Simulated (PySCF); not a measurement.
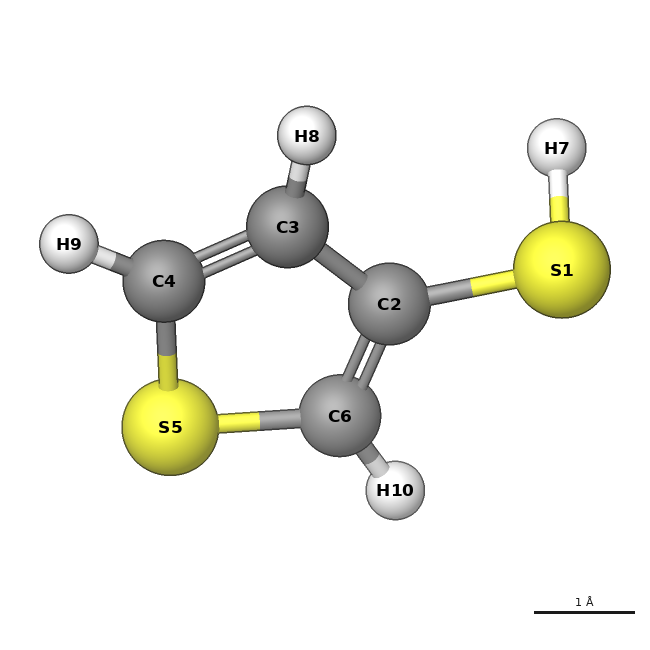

Orthographic view with a scale bar. The geometry was computed by an optimisation with PBE0-D3(BJ)/def2-SVP. No frequency run is at hand to confirm it as a minimum.

Give an XYZ file in the frame of the picture: x to the right, y up, z towards the viewer, origin at the mean of the atomic positions.

```xyz
10
C4H4S2
S    2.39   0.25   0.04
C    0.66  -0.10  -0.05
C   -0.37   0.68   0.58
C   -1.61   0.13   0.41
S   -1.54  -1.33  -0.48
C    0.16  -1.22  -0.66
H    2.34   1.47  -0.54
H   -0.17   1.59   1.14
H   -2.56   0.51   0.78
H    0.72  -1.97  -1.22
```

The PBE0-D3(BJ)/def2-SVP geometry optimisation behind this (10 atoms in its input) took 66 s of wall time on one thread of Arm Neoverse V1, with a peak memory of 0.45 GiB. The host was shared, so the time is rough.
